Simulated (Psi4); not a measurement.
**Single-point calculation, with input and output: SiCl₃F**

The run: single-point calculation of SiCl₃F. Method and program: MP2/def2-QZVPP, RHF (Psi4 1.11).

The geometry was optimised with PBE0/def2-TZVP.

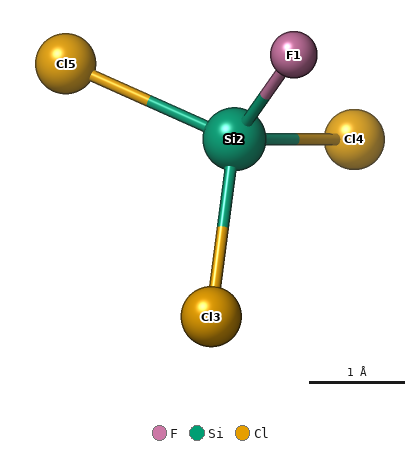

**Figure 1.** The input geometry (ball-and-stick view, seen at a tilt; atoms are numbered from 1 in the order of the input).

**The input (calc.in)**
```
memory 3300 mb

molecule {
  0 1
  F
  Si 1 1.574875
  Cl 2 2.014413 1 108.36896
  Cl 2 2.014427 1 108.4423 3 -119.99628
  Cl 2 2.01438 1 108.34553 3 119.94364
  symmetry c1
}

set {
  basis           def2-QZVPP
  scf_type        df
  num_frozen_docc 21
}

energy('mp2')
```

Run on 2 threads of AMD EPYC (Zen 3), 192 GiB of memory available, shared host.

Run as:
```bash
psi4 -n 2 calc.in calc.out
```

**Log**
```
Psi4 1.11 release

   => Loading Basis Set <=

    Name: DEF2-QZVPP
    Role: ORBITAL
    Keyword: BASIS

         ---------------------------------------------------------
                                   SCF
                              RHF Reference
                        2 Threads,   3147 MiB Core
         ---------------------------------------------------------

  ==> Geometry <==

    Molecular point group: c1
    Full point group: C1

    Geometry (in Angstrom), charge = 0, multiplicity = 1:

       Center              X                  Y                   Z               Mass
    ------------   -----------------  -----------------  -----------------  -----------------
         F           -0.000407213009     0.000465789367    -1.816732864794    18.998403162730
         SI          -0.000407213009     0.000465789367    -0.241857864794    27.976926534650
         CL          -0.000407213009    -1.911306573889     0.392954048817    34.968852682000
         CL          -1.655419113571     0.955844089420     0.395405072396    34.968852682000
         CL           1.656373355262     0.954836767369     0.392161826813    34.968852682000

  Running in c1 symmetry.

  Rotational constants: A =      0.06194  B =      0.06190  C =      0.04398 [cm^-1]
  Rotational constants: A =   1856.91530  B =   1855.59255  C =   1318.34389 [MHz]
  Nuclear repulsion =  451.591350097623035

  Charge       = 0
  Multiplicity = 1
  Electrons    = 74
  Nalpha       = 37
  Nbeta        = 37

  ==> Algorithm <==

  SCF Algorithm Type is DF.
  DIIS enabled.
  MOM disabled.
  Fractional occupation disabled.
  Guess Type is SAD.
  Energy threshold   = 1.00e-08
  Density threshold  = 1.00e-08
  Integral threshold = 1.00e-12

  ==> Primary Basis <==

  Basis Set: DEF2-QZVPP
    Blend: DEF2-QZVPP
    Number of shells: 105
    Number of basis functions: 337
    Number of Cartesian functions: 416
    Spherical Harmonics?: true
    Max angular momentum: 4

   => Loading Basis Set <=

    Name: (DEF2-QZVPP AUX)
    Role: JKFIT
    Keyword: DF_BASIS_SCF

  ==> Integral Setup <==

  DFHelper Memory: AOs need 0.486 GiB; user supplied 2.305 GiB.
  SCF_SUBTYPE=INCORE selected. In-core MEM_DF algorithm will be used.
  Using in-core AOs.

  ==> MemDFJK: Density-Fitted J/K Matrices <==

    J tasked:                   Yes
    K tasked:                   Yes
    wK tasked:                   No
    Memory [MiB]:              2360
    Algorithm:                 Core
    Schwarz Cutoff:           1E-12
    Mask sparsity (%):       7.8754
    Fitting Condition:        1E-10

   => Auxiliary Basis Set <=

  Basis Set: (DEF2-QZVPP AUX)
    Blend: DEF2-UNIVERSAL-JKFIT
    Number of shells: 177
    Number of basis functions: 589
    Number of Cartesian functions: 713
    Spherical Harmonics?: true
    Max angular momentum: 4

  Minimum eigenvalue in the overlap matrix is 1.7551845307E-04.
  Reciprocal condition number of the overlap matrix is 2.6460125041E-05.
    Using symmetric orthogonalization.

  ==> Pre-Iterations <==

  SCF Guess: Superposition of Atomic Densities via on-the-fly atomic UHF (no occupation information).

   -------------------------
    Irrep   Nso     Nmo
   -------------------------
     A        337     337
   -------------------------
    Total     337     337
   -------------------------

  ==> Iterations <==

                           Total Energy        Delta E     RMS |[F,P]|

   @DF-RHF iter SAD: -1766.95184708374427   -1.76695e+03   0.00000e+00
   @DF-RHF iter   1: -1767.19286804765738   -2.41021e-01   1.35089e-03 ADIIS/DIIS
   @DF-RHF iter   2: -1767.23556630846088   -4.26983e-02   7.58014e-04 ADIIS/DIIS
   @DF-RHF iter   3: -1767.25382385669650   -1.82575e-02   1.10737e-04 ADIIS/DIIS
   @DF-RHF iter   4: -1767.25450657015881   -6.82713e-04   2.96675e-05 DIIS
   @DF-RHF iter   5: -1767.25463479853738   -1.28228e-04   8.43516e-06 DIIS
   @DF-RHF iter   6: -1767.25464527677400   -1.04782e-05   2.81942e-06 DIIS
   @DF-RHF iter   7: -1767.25464610456152   -8.27788e-07   6.79063e-07 DIIS
   @DF-RHF iter   8: -1767.25464614056682   -3.60053e-08   1.60219e-07 DIIS
   @DF-RHF iter   9: -1767.25464614282237   -2.25555e-09   3.89013e-08 DIIS
   @DF-RHF iter  10: -1767.25464614297584   -1.53477e-10   1.11313e-08 DIIS
   @DF-RHF iter  11: -1767.25464614299767   -2.18279e-11   3.07587e-09 DIIS
  Energy and wave function converged.

  ==> Post-Iterations <==

    Orbital Energies [Eh]
    ---------------------

    Doubly Occupied:

       1A   -104.863593     2A   -104.863486     3A   -104.863444
       4A    -68.935726     5A    -26.324560     6A    -10.590635
       7A    -10.590532     8A    -10.590491     9A     -8.057433
      10A     -8.057330    11A     -8.057290    12A     -8.056242
      13A     -8.056240    14A     -8.056140    15A     -8.056137
      16A     -8.056099    17A     -8.056097    18A     -6.267150
      19A     -4.375459    20A     -4.375447    21A     -4.375446
      22A     -1.632206    23A     -1.163560    24A     -1.122868
      25A     -1.122778    26A     -0.794513    27A     -0.711241
      28A     -0.711227    29A     -0.669302    30A     -0.582430
      31A     -0.582363    32A     -0.528492    33A     -0.517476
      34A     -0.517443    35A     -0.490850    36A     -0.490775
      37A     -0.477240

    Virtual:

      38A      0.107512    39A      0.139003    40A      0.139024
      41A      0.139538    42A      0.160377    43A      0.196797
      44A      0.196905    45A      0.205815    46A      0.223240
      47A      0.223305    48A      0.264835    49A      0.264880
      50A      0.272851    51A      0.321616    52A      0.324761
      53A      0.324857    54A      0.327779    55A      0.337073
      56A      0.337111    57A      0.366050    58A      0.406352
      59A      0.406550    60A      0.488818    61A      0.488905
      62A      0.492891    63A      0.497451    64A      0.506884
      65A      0.506967    66A      0.599266    67A      0.599350
      68A      0.619699    69A      0.623340    70A      0.623388
      71A      0.628452    72A      0.654510    73A      0.654648
      74A      0.686795    75A      0.702103    76A      0.702300
      77A      0.743077    78A      0.766069    79A      0.784021
      80A      0.784066    81A      0.821914    82A      0.851021
      83A      0.863603    84A      0.863826    85A      0.926382
      86A      0.926503    87A      0.935208    88A      1.017608
      89A      1.017665    90A      1.050983    91A      1.051325
      92A      1.133009    93A      1.137328    94A      1.137445
      95A      1.205923    96A      1.239373    97A      1.296425
      98A      1.324385    99A      1.343285   100A      1.343360
     101A      1.367842   102A      1.367937   103A      1.405048
     104A      1.405133   105A      1.416903   106A      1.442817
     107A      1.442991   108A      1.443005   109A      1.445622
     110A      1.475009   111A      1.475182   112A      1.494917
     113A      1.519541   114A      1.519695   115A      1.523359
     116A      1.537360   117A      1.537503   118A      1.569722
     119A      1.575088   120A      1.575234   121A      1.588249
     122A      1.618643   123A      1.618931   124A      1.644947
     125A      1.645198   126A      1.679145   127A      1.699127
     128A      1.699209   129A      1.730519   130A      1.792600
     131A      1.793216   132A      1.842341   133A      1.896933
     134A      1.896988   135A      1.924933   136A      1.965838
     137A      1.966093   138A      1.970315   139A      1.998774
     140A      2.008722   141A      2.008834   142A      2.077631
     143A      2.077784   144A      2.116976   145A      2.134581
     146A      2.135057   147A      2.258458   148A      2.289795
     149A      2.290106   150A      2.297793   151A      2.364526
     152A      2.416142   153A      2.416201   154A      2.468824
     155A      2.468939   156A      2.491411   157A      2.507613
     158A      2.507702   159A      2.573268   160A      2.587293
     161A      2.587745   162A      2.704802   163A      2.756125
     164A      2.756406   165A      2.826798   166A      2.827030
     167A      2.882746   168A      2.959392   169A      2.969735
     170A      2.969848   171A      3.097204   172A      3.097287
     173A      3.171465   174A      3.338596   175A      3.579406
     176A      3.579527   177A      3.603305   178A      3.616877
     179A      3.616992   180A      3.641406   181A      3.658289
     182A      3.658421   183A      3.665233   184A      3.760902
     185A      3.760975   186A      3.772943   187A      3.793613
     188A      3.798688   189A      3.798692   190A      3.922424
     191A      3.926498   192A      3.926568   193A      3.929017
     194A      3.930364   195A      3.930421   196A      3.930830
     197A      3.930896   198A      3.931540   199A      3.947742
     200A      3.947899   201A      3.959439   202A      4.024376
     203A      4.024515   204A      4.044316   205A      4.055155
     206A      4.063735   207A      4.063873   208A      4.072864
     209A      4.134442   210A      4.134583   211A      4.247911
     212A      4.251453   213A      4.251669   214A      4.271528
     215A      4.271638   216A      4.275466   217A      4.284420
     218A      4.313151   219A      4.317175   220A      4.317263
     221A      4.324590   222A      4.324727   223A      4.373394
     224A      4.373603   225A      4.376965   226A      4.382767
     227A      4.411206   228A      4.444728   229A      4.444870
     230A      4.503500   231A      4.509930   232A      4.510446
     233A      4.546576   234A      4.546749   235A      4.562667
     236A      4.635017   237A      4.635159   238A      4.641892
     239A      4.692106   240A      4.763565   241A      4.858831
     242A      4.918830   243A      4.918968   244A      4.985250
     245A      4.985686   246A      5.017476   247A      5.054288
     248A      5.054492   249A      5.071653   250A      5.136576
     251A      5.136647   252A      5.200845   253A      5.281684
     254A      5.281783   255A      5.388503   256A      5.453437
     257A      5.453560   258A      5.765903   259A      5.766031
     260A      6.022533   261A      6.049030   262A      6.049307
     263A      6.279192   264A      6.391900   265A      6.392228
     266A      6.764674   267A      6.765008   268A      7.070508
     269A      7.070923   270A      7.732405   271A      7.750909
     272A      9.002630   273A      9.002669   274A      9.174552
     275A     11.283445   276A     11.290572   277A     11.290701
     278A     11.316231   279A     11.317913   280A     11.318012
     281A     11.406875   282A     11.415956   283A     11.416043
     284A     11.454976   285A     11.455038   286A     11.464616
     287A     11.616617   288A     11.616746   289A     11.654224
     290A     11.939015   291A     11.968836   292A     11.969402
     293A     11.969405   294A     11.993189   295A     12.015706
     296A     12.015751   297A     12.081295   298A     12.081346
     299A     13.290891   300A     13.340079   301A     13.341215
     302A     15.287615   303A     15.292307   304A     15.432175
     305A     15.432235   306A     15.706847   307A     15.711648
     308A     15.711770   309A     16.445207   310A     16.684307
     311A     16.684458   312A     17.012928   313A     17.013108
     314A     17.248747   315A     17.531687   316A     29.744910
     317A     29.744939   318A     29.848611   319A     43.258083
     320A     43.260765   321A     43.260811   322A     43.265229
     323A     43.269277   324A     43.269306   325A     43.328571
     326A     43.330617   327A     43.330719   328A     55.729974
     329A     59.451546   330A    100.160918   331A    100.160929
     332A    100.255265   333A    289.012973   334A    319.997157
     335A    530.370772   336A    530.370834   337A    530.522381

    Final Occupation by Irrep:
              A
    DOCC [    37 ]
    NA   [    37 ]
    NB   [    37 ]

  @DF-RHF Final Energy: -1767.25464614299767

   => Energetics <=

    Nuclear Repulsion Energy =            451.5913500976230353
    One-Electron Energy =               -3346.4125101894328509
    Two-Electron Energy =                1127.5665139488121440
    Total Energy =                      -1767.2546461429976716

Computation Completed

Properties will be evaluated at   0.000000,   0.000000,   0.000000 [a0]

Properties computed using the SCF density matrix

 Multipole Moments:

 ------------------------------------------------------------------------------------
     Multipole            Electronic (a.u.)      Nuclear  (a.u.)        Total (a.u.)
 ------------------------------------------------------------------------------------

 L = 1.  Multiply by 2.5417464519 to convert [e a0] to [Debye]
 Dipole X            :         -0.0011435           -0.0001255           -0.0012690
 Dipole Y            :          0.0011292            0.0001436            0.0012727
 Dipole Z            :         -0.3980125            0.6278619            0.2298494
 Magnitude           :                                                    0.2298564

 ------------------------------------------------------------------------------------

	total time  =          7 seconds =       0.12 minutes

  //>>>>>>>>>>>>>>>>>>>>>>>>>>>>>>>>>>>//
  //               DFMP2               //
  //<<<<<<<<<<<<<<<<<<<<<<<<<<<<<<<<<<<//

   => Loading Basis Set <=

    Name: (DEF2-QZVPP AUX)
    Role: RIFIT
    Keyword: DF_BASIS_MP2

	 --------------------------------------------------------
	                          DF-MP2
	      2nd-Order Density-Fitted Moller-Plesset Theory
	              RMP2 Wavefunction,   2 Threads

	 --------------------------------------------------------

   => Auxiliary Basis Set <=

  Basis Set: (DEF2-QZVPP AUX)
    Blend: DEF2-QZVPP-RI
    Number of shells: 197
    Number of basis functions: 809
    Number of Cartesian functions: 1079
    Spherical Harmonics?: true
    Max angular momentum: 5

	 --------------------------------------------------------
	                 NBF =   337, NAUX =   809
	 --------------------------------------------------------
	   CLASS    FOCC     OCC    AOCC    AVIR     VIR    FVIR
	   PAIRS      21      37      16     300     300       0
	 --------------------------------------------------------

	-----------------------------------------------------------
	 ==================> DF-MP2 Energies <====================
	-----------------------------------------------------------
	 Reference Energy          =   -1767.2546461429976716 [Eh]
	 Singles Energy            =      -0.0000000000000000 [Eh]
	 Same-Spin Energy          =      -0.2529993724339170 [Eh]
	 Opposite-Spin Energy      =      -0.7630496198515080 [Eh]
	 Correlation Energy        =      -1.0160489922854250 [Eh]
	 Total Energy              =   -1768.2706951352831766 [Eh]
	-----------------------------------------------------------
	 ================> DF-SCS-MP2 Energies <==================
	-----------------------------------------------------------
	 SCS Same-Spin Scale       =       0.3333333333333333 [-]
	 SCS Opposite-Spin Scale   =       1.2000000000000000 [-]
	 SCS Same-Spin Energy      =      -0.0843331241446390 [Eh]
	 SCS Opposite-Spin Energy  =      -0.9156595438218096 [Eh]
	 SCS Correlation Energy    =      -0.9999926679664486 [Eh]
	 SCS Total Energy          =   -1768.2546388109640247 [Eh]
	-----------------------------------------------------------

	total time  =          2 seconds =       0.03 minutes

    Psi4 run time: 0:00:09.31
```

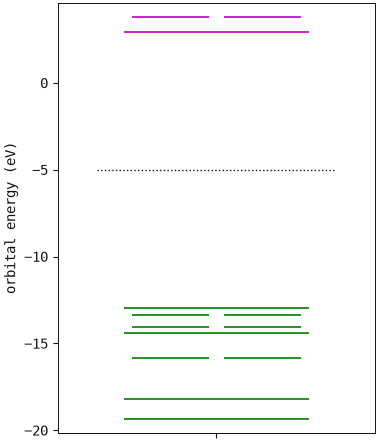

**Figure 2.** Orbital energies near the frontier (SCF reference); the dotted line parts filled from empty levels, and levels within 0.02 eV of each other stand side by side. Highest filled −12.99 eV, lowest empty 2.93 eV, 15.92 eV apart.

**Key numbers**

- outcome: converged
- total energy: −1768.270695 hartree
- SCF energy: −1767.254646 hartree
- MP2 energy: −1768.270695 hartree
- correlation energy: −1.016049 hartree
- basis functions: 337
- HOMO of the SCF reference: −12.99 eV
- LUMO of the SCF reference: 2.93 eV
- wall time: 11 s (CPU time 24 s)
- peak memory: 1 GiB
